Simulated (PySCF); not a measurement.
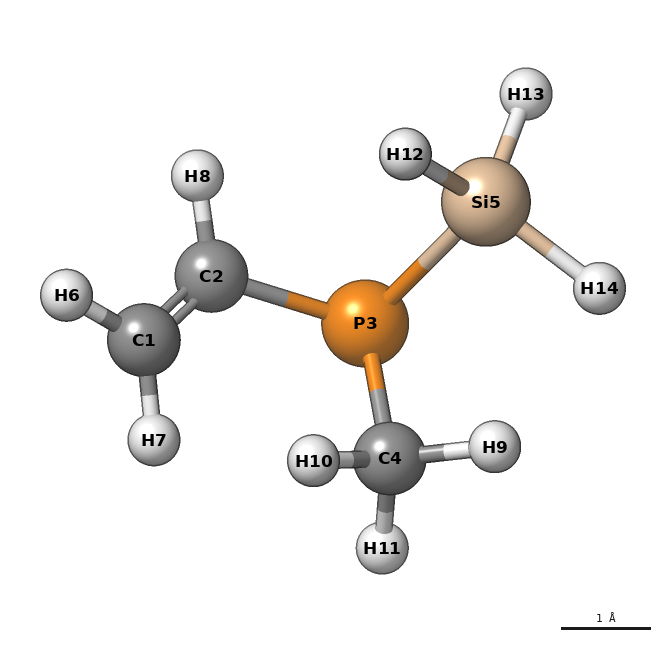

The atoms are numbered. Geometry: a distorted geometry made from a computed GFN2-xTB structure, not a minimum.

Give the bond lengths.

```csv
bond,length (Å),order
C1–C2,1.260,double
C1–H6,1.146,single
C1–H7,1.135,single
C2–P3,1.919,single
C2–H8,1.144,single
P3–C4,1.895,single
P3–Si5,2.345,single
C4–H9,1.299,single
C4–H10,1.215,single
C4–H11,1.297,single
Si5–H12,1.695,single
Si5–H13,1.585,single
Si5–H14,1.616,single
```

The PBE0/pcSseg-1 NMR shielding run behind this (14 atoms in its input) took 42 s (wall time) on one thread (processor not recorded).
